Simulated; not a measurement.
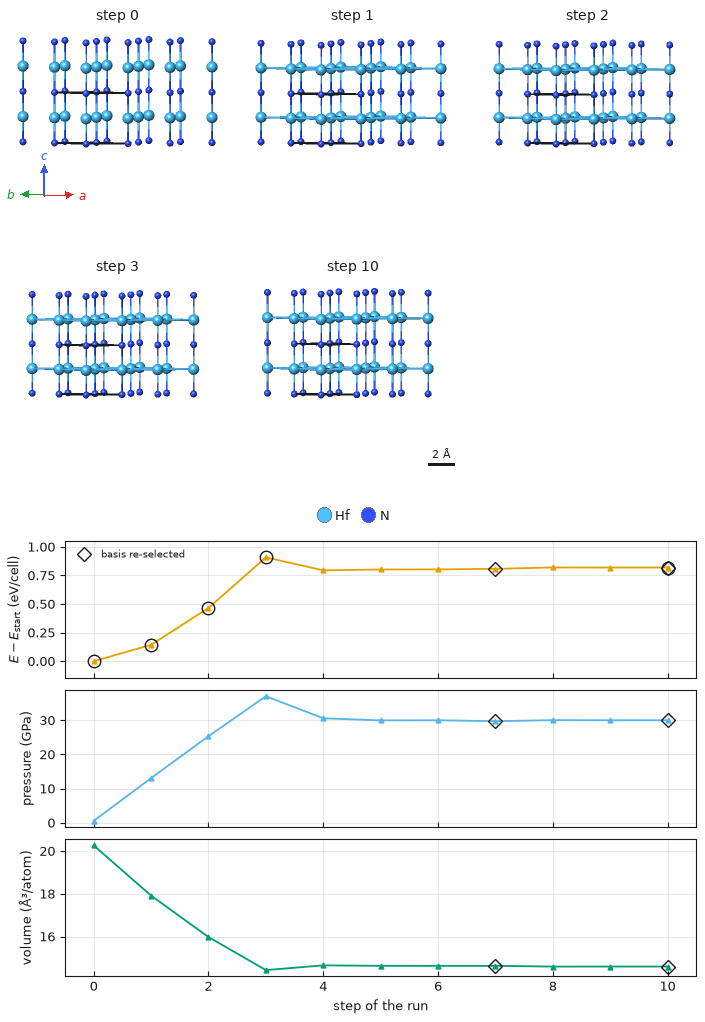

Frames of a relaxation of crystalline HfN (a generated structure, set up in P6/mmm), marked on the history of the run. The picture is a ball-and-stick view of the cell of the calculation, repeated 3 × 2 × 2 with one cell outlined, seen from a free direction.

The run lets cell and atoms move.

These are results of Kohn-Sham DFT of a periodic cell, PBE, built-in PAW, not measurements.

The input:
```yaml
crystal:
  lattice:
    - [3.43321, 0.0, 0.0]
    - [-1.7166, 2.97324, 0.0]
    - [0.0, 0.0, 3.96982]
  atoms:
    - { symbol: Hf, position: [0.0, 0.0, 0.5] }
    - { symbol: "N", position: [0.0, 0.0, 0.0] }
hamiltonian:
  xc: pbe
  pseudopotentials: { kind: paw }
kpoints:
  mp_grid: { grid: [9, 9, 7] }
scf:
  occupations: { method: fermi_dirac, width: 0.05 }
output:
  forces: true
  stress: true
  eigenvalues: true
relax:
  f_tol: 0.01
  max_steps: 40
  cell: { stress_tol: 0.05, p_target: 30.0 }
```

Command:
```bash
dft run input.yaml --threads 2 --pin off --max-ram 5632MiB --backend cpu --events-out ev --progress --plain --runs-dir out
```

Describe the path.

No atom moves by more than 0.005 Å relative to the cell. Cell: a = b 3.433 → 2.918 Å (−15.0 %), c 3.970 → 3.958 Å (−0.3 %). Volume −28.0 %. Among the contacts that change: Hf–Hf 3.433 → 2.918 Å, Hf–N 1.985 → 1.979 Å. The space group stays P6/mmm (No. 191). The energy rises by 0.819 eV per cell of the calculation in 8 accepted moves (10 points after the start). With the target pressure of 30 GPa, the enthalpy E + pV changes by −1.303 eV per cell of the calculation. All forces vanish by symmetry, so only the cell relaxes. The pressure goes from 0.57 to 30.00 GPa. At 2 points the geometry stayed and the basis and grid were re-selected for the new cell (energy shift of 4.9 meV per cell of the calculation at most each time). Cost: 14 s on 2 threads of Arm Neoverse V1, with other jobs on the host, peak memory 0.34 GiB. From step 0 to 1: volume −11.6 %, energy +0.143 eV per cell of the calculation. From step 1 to 2: volume −10.8 %, energy +0.323 eV per cell of the calculation. From step 2 to 3: volume −9.7 %, energy +0.442 eV per cell of the calculation. From step 3 to 10: volume +1.2 %, energy −88.7 meV per cell of the calculation.
